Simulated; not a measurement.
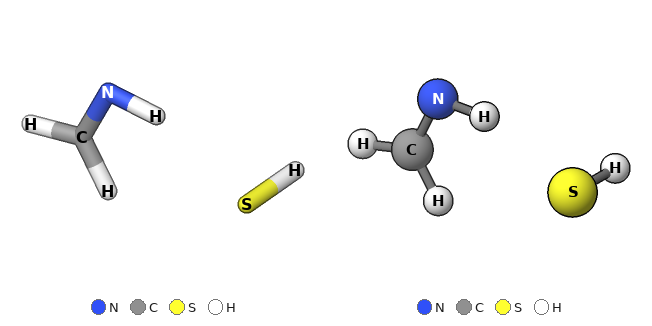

Source: calculation with the program.

Two views of one molecule.

State: charge −1, singlet.

> Give the formula.

CH4NS(-), 7 atoms: 1 carbon, 4 hydrogen, 1 nitrogen and 1 sulfur. Judged by distances it falls into 2 fragments: CH3N, HS.

> How many atoms are distinct by symmetry?

7: 1 N, 1 C, 1 S, 1 H, 1 H, 1 H, 1 H.

> Count the bonded pairs by element.

2 C–H, 1 C–N, 1 S–H, 1 N–H. Sticks follow a distance rule.

> Give the symmetry (Schoenflies symbol).

C1.

Cost: the run behind this (7 atoms in its input) needed 35 s on 2 threads of Arm Neoverse V1. The host was shared with other jobs. The program was a development build.
